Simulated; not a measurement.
# How the atoms of Y₂C vibrate

A single layer of Y₂C with a hexagonal cell, 2.7 Å from its lowest to its highest nuclei, a = 3.549 Å in the plane. Drawn are three of the zone-centre modes. The arrows give direction and relative size of each atom's displacement. Modes computed with PBE by linear response.

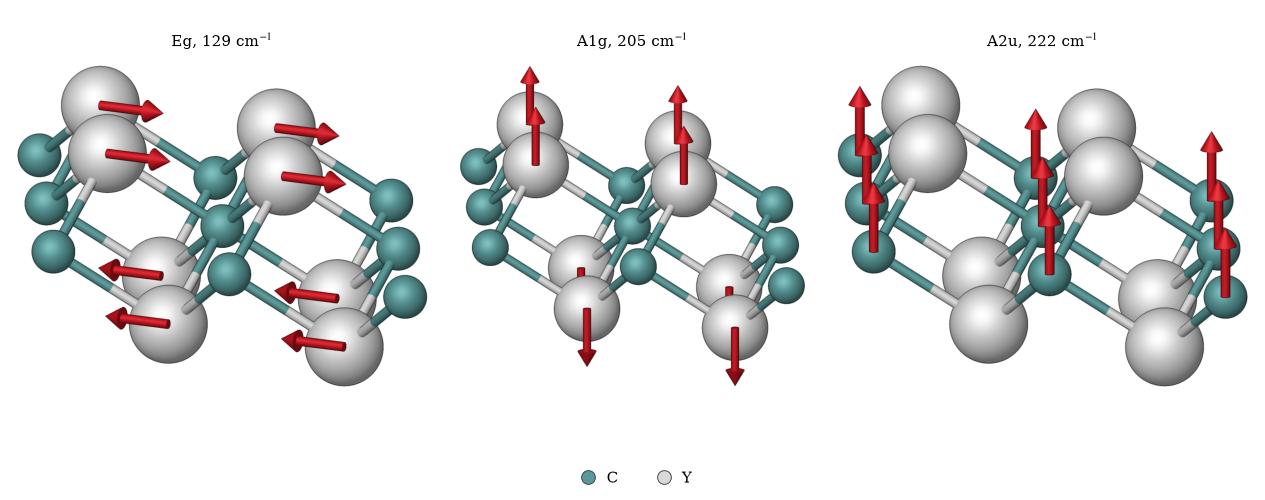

- The Eg mode at 129 cm⁻¹ is twofold, so the motion can also point elsewhere; in it only Y atoms move.
- The A1g mode at 205 cm⁻¹: only Y atoms move.
- The A2u mode at 222 cm⁻¹: C has 94 % of the kinetic energy.

The run (DFPT phonons, PBE, Y2C, 3 atoms, k-mesh 18×18×1, cutoff 420 eV) took 49 s on 8 threads of Arm Neoverse V2, shared host.
